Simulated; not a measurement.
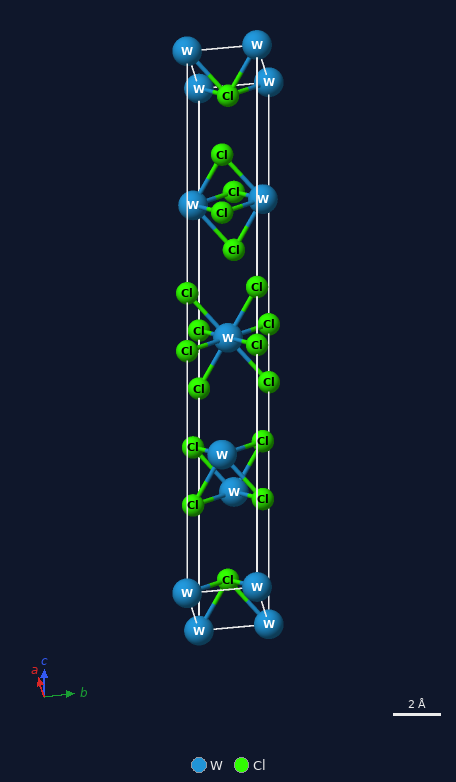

The structure as given in the input (ball-and-stick view of the cell 2 times as large as that of the calculation, set on its symmetry axes, seen at an oblique angle).

# Geometry relaxation, with input and output: WCl2

System: WCl2 (6 atoms in the cell).
Method: DFT PBE, scalar-relativistic, plane waves, PAW.

The structure was made by swapping elements on the sites of another compound; it need not be a known phase. The run did not end well. It belongs to a series of runs on one base structure; here: ThSi2 type (I4_1/amd, No. 141).

The input:
```yaml
crystal:
  lattice:
    - [-1.5284247055, 1.5284247055, 13.8396257539]
    - [1.5284247055, -1.5284247055, 13.8396257539]
    - [1.5284247055, 1.5284247055, -13.8396257539]
  atoms:
    - { symbol: W, position: [0.0, 0.0, 0.0], spin: -0.53 }
    - { symbol: W, position: [0.75, 0.25, 0.5], spin: -0.53 }
    - { symbol: Cl, position: [0.4465560754, 0.4465560754, 0.0] }
    - { symbol: Cl, position: [0.1965560754, 0.6965560754, 0.5] }
    - { symbol: Cl, position: [0.3034439246, 0.8034439246, 0.5] }
    - { symbol: Cl, position: [0.5534439246, 0.5534439246, 0.0] }
basis:
  ecutwfc: 420
kpoints:
  mp_grid: { grid: [18, 18, 18] }
hamiltonian:
  xc: pbe
scf:
  occupations: { method: gaussian, width: 0.1 }
output:
  forces: true
  stress: true
  eigenvalues: true
  populations: true
magnetization:
  spin_polarized: true
relax:
  adjacent_minimum: "off"
  f_tol: 0.01
  max_steps: 80
  cell: { stress_tol: 0.05 }
```

Command:
```bash
dft run input.yaml --threads 1 --pin off --max-ram 2560MiB --backend cpu --events-out ev --progress --plain --runs-dir out
```

What the program printed:
```
basis.fft_grid_basis auto: the FFT boxes are laid along the combinations [[1, 0, 1], [0, 1, 1], [0, 0, 1]] of the cell's own vectors, 3.057, 3.057 and 14.007 Å long. The dense box has 24×24×96 points. Along the cell's own vectors, as sized, it would have 96×96×96, 16.00 times as many. Of the 16 symmetry operations that the crystal satisfies within crystal.symmetry.tolerance (time reversal apart; of a slab, those that keep its plane) the dense box along the cell's own vectors carries 16, and the one as laid loses 12 of those. basis.fft_grid_basis: typed keeps the cell's own vectors: state it where this run's energies or levels are differenced outside the engine with another run's, or held beside a run that keeps those vectors.
Engine: dft, x86_64-unknown-linux-gnu
Pseudopotentials: kind: paw
Pseudopotential: W, paw, valence charge 14, recommended cutoff 420 eV (normal), W.paw
Pseudopotential: Cl, paw, valence charge 7, recommended cutoff 420 eV (normal), Cl.paw
Functional definition: PBE
  parameter kappa = 0.804
  parameter beta = 0.06672455060314922
  exchange = pbe_x(kappa = kappa, mu = beta*pi^2/3)
  correlation = pbe_c(beta = beta)
Crystal: 6 atoms, lattice volume = 129.322 Å³
Basis set: ecut = 420 eV, 2547 PW (Γ), FFT grids on a1+a3, a2+a3, a3, exchange–correlation on 48×48×192 points (8 copies of the dense FFT grid, shifted against one another)
Bands: 35, of which v1, the nominal top of the filled ones, is band 28 counted from 1 (27 counted from 0)
Symmetry: 16 space group operations
Space group: I41/amd (ITA 141), of the structure as read, at distance tolerance 5.1e-5 Å
Magnetic group: BNS 141.551 (UNI 1211), of the structure as read, at distance tolerance 5.1e-5 Å
k-points: 480 of 5832
Non-local potential: W, projectors of the file, l = 0: 3, l = 1: 2, l = 2: 2, l = 3: 1
Non-local potential: Cl, projectors of the file, l = 0: 2, l = 1: 2, l = 2: 2
PAW form: soft (Blöchl's): semilocal exchange-correlation on the pseudo side does not see the compensation charge
PAW one-centre angular grid: W, 590 points (default); XC on 64 Gauss nodes
PAW one-centre angular grid: Cl, 110 points (default); XC on 64 Gauss nodes
Initial density: superposition of atomic densities (chi_scale 0.1, normalization cell, long waves kept (reshape's long-wave potential 0.10 eV rms))
Starting moments: Σ|m| = 1.06 μB on 2 of 6 sites
Initial wavefunctions: pseudopotential atomic-orbital guess
Functional: x = pbe(κ = 0.804, μ = 0.2195149727645171), c = pbe(β = 0.06672455060314922)
SCF iter   1: F=—  HF=-25084.864954 eV  |F-HF|=—  |Δ(HF+E_count)|=         —  Δρ=2.16e-2 (↑2.16e-2 ↓1.86e-2)  dr2=4.79e0  dr2_m=8.27e-3  M=-0.941 μB ∫|m|=0.943 μB  β_m=0.30  ethr=3.10e-3  ⟨swp⟩=7.3  Hψ=155949  notcnv=0
Mixer restart at iter 1: flushing history
preconditioner: auto → none  [metal: Δε(μ)=0.001 eV  Ē_g=9.193 eV  σ=0.100 eV  W_gap=0.00  n_scr=34 (ndim 8)  ℏωp=20.7 eV  f_vac=0.174  D(μ)=5.94/eV (n_scr^D=44)  sad-step TF]
SCF iter   2: F=—  HF=-25085.349571 eV  |F-HF|=—  |Δ(HF+E_count)|=   4.85e-1  Δρ=1.61e-2 (↑1.61e-2 ↓1.39e-2)  dr2=3.18e0  dr2_m=5.16e-3  M=-0.934 μB ∫|m|=0.936 μB  β_m=0.56  ethr=3.10e-3  ⟨swp⟩=1.8  Hψ=43555  notcnv=0  defer=401
SCF iter   3: F=—  HF=-25085.243025 eV  |F-HF|=—  |Δ(HF+E_count)|=   1.07e-1  Δρ=5.65e-3 (↑4.78e-3 ↓5.65e-3)  dr2=3.87e-1  dr2_m=7.81e-4  M=-0.929 μB ∫|m|=0.931 μB  β_m=0.54  ethr=3.10e-3  ⟨swp⟩=3.4  Hψ=60923  notcnv=0  defer=759
SCF iter   4: F=—  HF=-25085.249561 eV  |F-HF|=—  |Δ(HF+E_count)|=   6.54e-3  Δρ=1.79e-3 (↑1.35e-3 ↓1.79e-3)  dr2=1.01e-2  dr2_m=5.24e-4  M=-0.923 μB ∫|m|=0.925 μB  β_m=0.66  ethr=6.91e-4  ⟨swp⟩=2.3  Hψ=59993  notcnv=0  defer=746
SCF iter   5: F=—  HF=-25085.261515 eV  |F-HF|=—  |Δ(HF+E_count)|=         —  Δρ=7.10e-4 (↑7.10e-4 ↓6.25e-4)  dr2=6.80e-4  dr2_m=3.15e-4  M=-0.871 μB ∫|m|=0.874 μB  β_m=0.66  ethr=1.80e-5  ⟨swp⟩=2.9  Hψ=71210  notcnv=0  defer=763
Mixer restart at iter 5: flushing history
SCF iter   6: F=—  HF=-25085.261664 eV  |F-HF|=—  |Δ(HF+E_count)|=   1.49e-4  Δρ=4.91e-4 (↑1.93e-4 ↓4.91e-4)  dr2=7.66e-4  dr2_m=8.73e-5  M=-0.863 μB ∫|m|=0.866 μB  β_m=0.63  ethr=1.21e-6  ⟨swp⟩=2.2  Hψ=58072  notcnv=0  defer=743
SCF iter   7: F=—  HF=-25085.261880 eV  |F-HF|=—  |Δ(HF+E_count)|=   2.15e-4  Δρ=2.97e-4 (↑2.97e-4 ↓1.81e-4)  dr2=3.47e-4  dr2_m=4.56e-5  M=-0.856 μB ∫|m|=0.859 μB  β_m=0.55  ethr=1.21e-6  ⟨swp⟩=2.7  Hψ=65869  notcnv=0  defer=760
SCF iter   8: F=—  HF=-25085.261831 eV  |F-HF|=—  |Δ(HF+E_count)|=   4.92e-5  Δρ=1.61e-4 (↑1.61e-4 ↓1.21e-4)  dr2=3.03e-5  dr2_m=1.80e-5  M=-0.851 μB ∫|m|=0.854 μB  β_m=0.52  ethr=6.20e-7  ⟨swp⟩=2.0  Hψ=48164  notcnv=0  defer=753
SCF iter   9: F=—  HF=-25085.261844 eV  |F-HF|=—  |Δ(HF+E_count)|=   1.31e-5  Δρ=7.69e-5 (↑7.69e-5 ↓5.60e-5)  dr2=2.55e-6  dr2_m=5.05e-6  M=-0.846 μB ∫|m|=0.849 μB  β_m=0.76  ethr=5.40e-8  ⟨swp⟩=2.3  Hψ=55304  notcnv=0  defer=753
SCF iter  10: F=—  HF=-25085.261846 eV  |F-HF|=—  |Δ(HF+E_count)|=   2.44e-6  Δρ=3.17e-5 (↑3.17e-5 ↓3.04e-5)  dr2=3.58e-7  dr2_m=1.08e-6  M=-0.839 μB ∫|m|=0.842 μB  β_m=0.88  ethr=4.56e-9  ⟨swp⟩=2.6  Hψ=63804  notcnv=0  defer=753
SCF iter  11: F=—  HF=-25085.261847 eV  |F-HF|=—  |Δ(HF+E_count)|=   1.10e-6  Δρ=1.11e-5 (↑1.11e-5 ↓9.32e-6)  dr2=6.37e-8  dr2_m=1.11e-7  M=-0.834 μB ∫|m|=0.837 μB  β_m=0.90  ethr=6.39e-10  ⟨swp⟩=3.0  Hψ=73277  notcnv=0  defer=753
SCF iter  12: F=—  HF=-25085.261847 eV  |F-HF|=—  |Δ(HF+E_count)|=   1.90e-7  Δρ=3.05e-6 (↑1.94e-6 ↓3.05e-6)  dr2=5.79e-9  dr2_m=6.41e-9  M=-0.832 μB ∫|m|=0.834 μB  β_m=0.94  ethr=1.14e-10  ⟨swp⟩=3.2  Hψ=70892  notcnv=0  defer=753
SCF iter  13: F=—  HF=-25085.261847 eV  |F-HF|=—  |Δ(HF+E_count)|=   1.55e-8  Δρ=5.06e-7 (↑4.14e-7 ↓5.06e-7)  dr2=2.48e-10  dr2_m=1.98e-10  M=-0.831 μB ∫|m|=0.834 μB  β_m=0.96  ethr=1.03e-11  ⟨swp⟩=2.9  Hψ=66115  notcnv=0  defer=753
SCF iter  14: F=-25085.261847 eV  HF=-25085.261847 eV  |F-HF|=8.00e-11  |Δ(HF+E_count)|=  4.04e-10  Δρ=1.95e-7 (↑1.95e-7 ↓1.28e-7)  dr2=1.10e-10  dr2_m=7.94e-12  M=-0.831 μB ∫|m|=0.834 μB  ethr=1.00e-12  ⟨swp⟩=6.7  Hψ=121735  notcnv=0
SCF 1 converged in 14 iterations: F = -25085.261847 eV  dr2 = 1.10e-10
  greatest PAW one-centre occupation: 0.999 electrons in one spin orbital (limit 2), on the W atom at site 1 (counted from 0), in its partial waves of l = 0
relax step   1: F+E_penalty+E_count = -25085.26184740 eV  Δ(F+E_penalty+E_count) = +0.000e0 eV  max|allowed force component| = 5.938e-2 eV/Å  Δτ_max = 0.0000 Å  P = -0.674 GPa  Ω = 129.322 Å³  (14 SCF iters, dr2 threshold 1.00e-7 eV, accepted)
Crystal: 6 atoms, lattice volume = 128.185 Å³
Basis set: ecut = 420 eV, 2483 PW (Γ), FFT grids on a1+a3, a2+a3, a3, exchange–correlation on 48×48×192 points (8 copies of the dense FFT grid, shifted against one another)
Initial density: handed on by an earlier stage of this run
Starting moments: Σ|m| = 1.06 μB on 2 of 6 sites; this step starts from the density that it was given
Initial wavefunctions: those handed on with the density
iter 1 solved again at ethr=2.88e-6 eV; its pass at ethr=3.10e-3 eV (dr2=1.61e-3 eV) is discarded
SCF iter   1: F=—  HF=-25085.262756 eV  |F-HF|=—  |Δ(HF+E_count)|=         —  Δρ=7.18e-4 (↑7.18e-4 ↓5.79e-4)  dr2=1.53e-3  dr2_m=3.73e-4  M=-0.776 μB ∫|m|=0.779 μB  β_m=0.65  ethr=2.88e-6  ⟨swp⟩=3.0  Hψ=177784  notcnv=0
preconditioner: auto → none  [metal: Δε(μ)=0.001 eV  Ē_g=9.388 eV  σ=0.100 eV  W_gap=0.01  n_scr=24 (ndim 8)  ℏωp=20.7 eV  f_vac=0.187  D(μ)=5.71/eV (n_scr^D=44)]
SCF iter   2: F=—  HF=-25085.264066 eV  |F-HF|=—  |Δ(HF+E_count)|=   1.31e-3  Δρ=5.82e-4 (↑4.27e-4 ↓5.82e-4)  dr2=1.31e-3  dr2_m=2.19e-4  M=-0.754 μB ∫|m|=0.756 μB  β_m=0.37  ethr=2.73e-6  ⟨swp⟩=3.3  Hψ=71296  notcnv=0
SCF iter   3: F=—  HF=-25085.263597 eV  |F-HF|=—  |Δ(HF+E_count)|=   4.69e-4  Δρ=4.39e-4 (↑4.39e-4 ↓4.07e-4)  dr2=4.73e-5  dr2_m=1.99e-4  M=-0.751 μB ∫|m|=0.754 μB  β_m=0.40  ethr=2.34e-6  ⟨swp⟩=2.0  Hψ=48843  notcnv=0
SCF iter   4: F=—  HF=-25085.263815 eV  |F-HF|=—  |Δ(HF+E_count)|=   2.18e-4  Δρ=2.97e-4 (↑2.80e-4 ↓2.97e-4)  dr2=8.04e-6  dr2_m=9.50e-5  M=-0.725 μB ∫|m|=0.727 μB  β_m=0.47  ethr=8.45e-8  ⟨swp⟩=2.3  Hψ=63961  notcnv=0
SCF iter   5: F=—  HF=-25085.263880 eV  |F-HF|=—  |Δ(HF+E_count)|=   6.49e-5  Δρ=1.51e-4 (↑1.37e-4 ↓1.51e-4)  dr2=3.17e-6  dr2_m=2.39e-5  M=-0.689 μB ∫|m|=0.691 μB  β_m=0.68  ethr=1.43e-8  ⟨swp⟩=3.1  Hψ=75328  notcnv=0
SCF iter   6: F=—  HF=-25085.263908 eV  |F-HF|=—  |Δ(HF+E_count)|=   2.78e-5  Δρ=4.01e-5 (↑1.96e-5 ↓4.01e-5)  dr2=4.07e-6  dr2_m=6.10e-7  M=-0.649 μB ∫|m|=0.651 μB  β_m=0.71  ethr=5.66e-9  ⟨swp⟩=3.4  Hψ=85429  notcnv=0
SCF iter   7: F=—  HF=-25085.263919 eV  |F-HF|=—  |Δ(HF+E_count)|=   1.16e-5  Δρ=1.16e-5 (↑8.81e-6 ↓1.16e-5)  dr2=5.30e-7  dr2_m=2.65e-8  M=-0.640 μB ∫|m|=0.642 μB  β_m=0.80  ethr=5.66e-9  ⟨swp⟩=2.5  Hψ=62467  notcnv=0
iter 8 did not close the SCF: its close was put off until two iterations running show no level that it waits for move by more than its bar (scf_convergence_deferred on its scf_iter line)
SCF iter   8: F=-25085.263920 eV  HF=-25085.263920 eV  |F-HF|=1.18e-8  |Δ(HF+E_count)|=   6.19e-7  Δρ=2.13e-6 (↑1.99e-6 ↓2.13e-6)  dr2=1.80e-8  dr2_m=1.31e-10  M=-0.638 μB ∫|m|=0.640 μB  β_m=0.76  ethr=9.46e-10  ⟨swp⟩=4.3  Hψ=155434  notcnv=0
iter 9 did not close the SCF: its close was put off until two iterations running show no level that it waits for move by more than its bar (scf_convergence_deferred on its scf_iter line)
SCF iter   9: F=-25085.263920 eV  HF=-25085.263920 eV  |F-HF|=6.18e-11  |Δ(HF+E_count)|=   4.46e-9  Δρ=4.59e-7 (↑4.59e-7 ↓3.68e-7)  dr2=4.01e-10  dr2_m=2.68e-11  M=-0.638 μB ∫|m|=0.640 μB  β_m=0.82  ethr=3.21e-11  ⟨swp⟩=1.0  Hψ=96287  notcnv=0
SCF iter  10: F=-25085.263920 eV  HF=-25085.263920 eV  |F-HF|=7.28e-12  |Δ(HF+E_count)|=  2.33e-10  Δρ=1.07e-7 (↑9.76e-8 ↓1.07e-7)  dr2=3.43e-11  dr2_m=1.59e-12  M=-0.638 μB ∫|m|=0.640 μB  ethr=1.00e-12  ⟨swp⟩=1.0  Hψ=97349  notcnv=0
SCF 2 converged in 10 iterations: F = -25085.263920 eV  dr2 = 3.43e-11
relax step   2: F+E_penalty+E_count = -25085.26392001 eV  Δ(F+E_penalty+E_count) = -2.073e-3 eV  max|allowed force component| = 2.480e-2 eV/Å  Δτ_max = 0.0019 Å  P = +0.205 GPa  Ω = 128.185 Å³  energy of the carried Pulay correction = +1.153e-4 eV  (10 SCF iters, dr2 threshold 6.00e-7 eV, accepted)
Crystal: 6 atoms, lattice volume = 128.793 Å³
Basis set: ecut = 420 eV, 2499 PW (Γ), FFT grids on a1+a3, a2+a3, a3, exchange–correlation on 48×48×192 points (8 copies of the dense FFT grid, shifted against one another)
iter 1 solved again at ethr=1.16e-6 eV; its pass at ethr=3.10e-3 eV (dr2=6.49e-4 eV) is discarded
SCF iter   1: F=—  HF=-25085.264708 eV  |F-HF|=—  |Δ(HF+E_count)|=         —  Δρ=2.86e-4 (↑2.86e-4 ↓2.63e-4)  dr2=6.53e-4  dr2_m=1.87e-5  M=-0.648 μB ∫|m|=0.650 μB  β_m=0.65  ethr=1.16e-6  ⟨swp⟩=2.8  Hψ=166036  notcnv=0
preconditioner: auto → none  [metal: Δε(μ)=0.001 eV  Ē_g=9.365 eV  σ=0.100 eV  W_gap=0.00  n_scr=24 (ndim 8)  ℏωp=20.7 eV  f_vac=0.189  D(μ)=6.12/eV (n_scr^D=56)]
SCF iter   2: F=—  HF=-25085.264748 eV  |F-HF|=—  |Δ(HF+E_count)|=   3.95e-5  Δρ=2.54e-4 (↑1.71e-4 ↓2.54e-4)  dr2=7.47e-4  dr2_m=1.20e-5  M=-0.653 μB ∫|m|=0.655 μB  β_m=0.32  ethr=1.16e-6  ⟨swp⟩=3.2  Hψ=69222  notcnv=0
SCF iter   3: F=—  HF=-25085.264622 eV  |F-HF|=—  |Δ(HF+E_count)|=   1.26e-4  Δρ=1.39e-4 (↑1.20e-4 ↓1.39e-4)  dr2=1.44e-5  dr2_m=1.19e-5  M=-0.653 μB ∫|m|=0.655 μB  β_m=0.57  ethr=1.16e-6  ⟨swp⟩=2.0  Hψ=48810  notcnv=0
SCF iter   4: F=—  HF=-25085.264628 eV  |F-HF|=—  |Δ(HF+E_count)|=   6.00e-6  Δρ=7.23e-5 (↑7.12e-5 ↓7.23e-5)  dr2=3.64e-7  dr2_m=5.99e-6  M=-0.661 μB ∫|m|=0.663 μB  β_m=0.79  ethr=2.58e-8  ⟨swp⟩=2.1  Hψ=56979  notcnv=0
SCF iter   5: F=—  HF=-25085.264632 eV  |F-HF|=—  |Δ(HF+E_count)|=   3.85e-6  Δρ=5.12e-5 (↑5.12e-5 ↓4.93e-5)  dr2=3.45e-7  dr2_m=2.91e-6  M=-0.668 μB ∫|m|=0.670 μB  β_m=0.62  ethr=6.50e-10  ⟨swp⟩=3.1  Hψ=75822  notcnv=0
SCF iter   6: F=—  HF=-25085.264635 eV  |F-HF|=—  |Δ(HF+E_count)|=   3.07e-6  Δρ=2.32e-5 (↑2.17e-5 ↓2.32e-5)  dr2=3.50e-7  dr2_m=5.40e-7  M=-0.678 μB ∫|m|=0.680 μB  β_m=0.79  ethr=6.16e-10  ⟨swp⟩=3.0  Hψ=76397  notcnv=0
SCF iter   7: F=—  HF=-25085.264636 eV  |F-HF|=—  |Δ(HF+E_count)|=   1.07e-6  Δρ=5.58e-6 (↑5.58e-6 ↓4.62e-6)  dr2=8.53e-8  dr2_m=1.96e-8  M=-0.685 μB ∫|m|=0.687 μB  β_m=0.78  ethr=6.16e-10  ⟨swp⟩=2.7  Hψ=68844  notcnv=0
iter 8 did not close the SCF: its close was put off for a magnetic moment that had not settled (scf_convergence_deferred on its scf_iter line)
SCF iter   8: F=-25085.264636 eV  HF=-25085.264636 eV  |F-HF|=2.99e-8  |Δ(HF+E_count)|=   5.22e-8  Δρ=2.18e-6 (↑1.89e-6 ↓2.18e-6)  dr2=3.54e-8  dr2_m=9.62e-10  M=-0.686 μB ∫|m|=0.688 μB  β_m=0.75  ethr=1.52e-10  ⟨swp⟩=3.4  Hψ=130797  notcnv=0
```

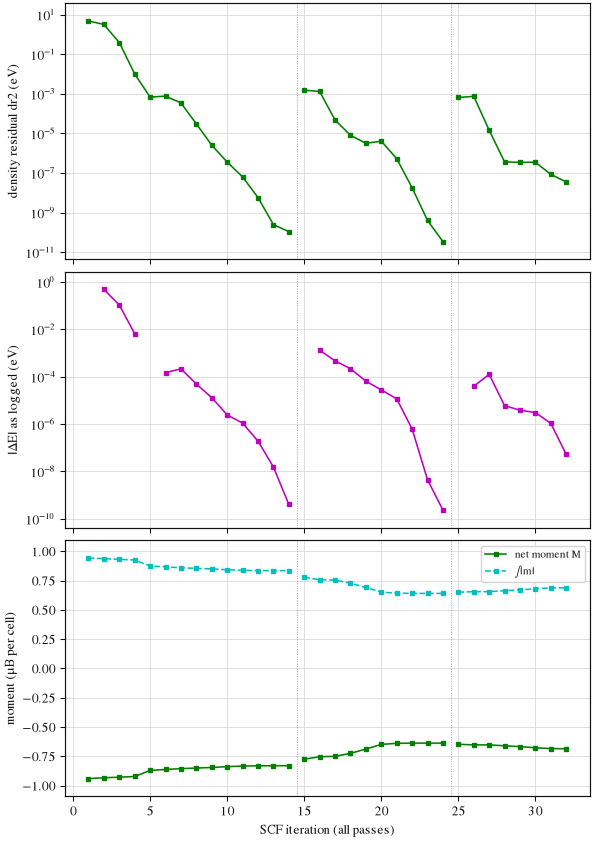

Convergence of the self-consistent field: density residual dr2, size of the energy change and magnetic moment against the SCF iteration. Dotted lines part the SCF passes that the log prints in full. The net moment goes from −0.9 to −0.7 μB per cell.

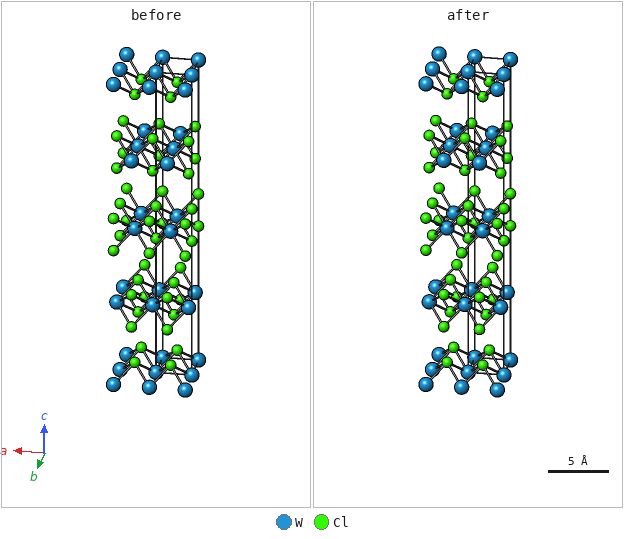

Before (left) and after (right) the relaxation, at one scale (ball-and-stick view of the cell 2 times as large as that of the calculation, set on its symmetry axes, repeated 2 × 2 × 1, seen at an oblique angle). The run was cut off at its time limit before the relaxation converged, so the last structure is only a point on the way. Over 1 geometry step the energy falls by 0.3 meV per atom. Largest force component: 0.059 eV/Å at the start, 0.025 eV/Å at the end. Pressure: −0.67 GPa at the start and 0.20 GPa at the end. No atom moves by more than 0.005 Å relative to the cell. The drawn cell changes as follows: a = b 3.057 → 3.041 Å (−0.5 %), c 27.679 → 27.729 Å (+0.2 %); the volume changes by −0.9 %. Among the contacts that change: W1–Cl3 2.619 → 2.610 Å. The space group stays I4_1/amd (No. 141). (Atoms are counted from 1 in the order of the input.)

Trajectory as extended XYZ (Å, eV, eV/Å), 2 frames, from step=1 to step=2:
```
6
Lattice="-1.5284 1.5284 13.8396 1.5284 -1.5284 13.8396 1.5284 1.5284 -13.8396" Properties=species:S:1:pos:R:3:forces:R:3 step=1 energy=-25085.26185 pressure_GPa=-0.67
W     0.0000    0.0000    0.0000    0.0000   0.0000   0.0000
W     0.0000    1.5284    6.9198    0.0000   0.0000   0.0000
Cl    0.0000    0.0000   12.3603    0.0000   0.0000   0.0594
Cl    1.5284    0.0000    5.4405    0.0000   0.0000   0.0594
Cl    1.5284    0.0000    8.3991    0.0000   0.0000  -0.0594
Cl    0.0000    0.0000   15.3189    0.0000   0.0000  -0.0594
6
Lattice="-1.5203 1.5203 13.8646 1.5203 -1.5203 13.8646 1.5203 1.5203 -13.8646" Properties=species:S:1:pos:R:3:forces:R:3 step=2 energy=-25085.26392 pressure_GPa=0.20
W     0.0000    0.0000    0.0000    0.0000   0.0000   0.0000
W     0.0000    1.5203    6.9323    0.0000   0.0000   0.0000
Cl    0.0000    0.0000   12.3845    0.0000   0.0000   0.0248
Cl    1.5203    0.0000    5.4522    0.0000   0.0000   0.0248
Cl    1.5203    0.0000    8.4124    0.0000   0.0000  -0.0248
Cl    0.0000    0.0000   15.3447    0.0000   0.0000  -0.0248
```

What the run reported:

| quantity | value |
| --- | --- |
| outcome | stopped at the time limit |
| space group (tolerance 0.01 Å) | I4₁/amd (141) |
| final cell | a = 14.030 Å, b = 14.030 Å, c = 14.030 Å, α = 167.56°, β = 167.56°, γ = 17.63° |
| hardware | 1 thread of Intel Xeon @ 2.50GHz (Skylake/Cascade Lake), 192 GiB of memory available, shared host |
| wall time | 23 min |
| peak memory | 2.4 GiB |

Diagnosis:

The run was cut off by its time limit, so the output is incomplete.
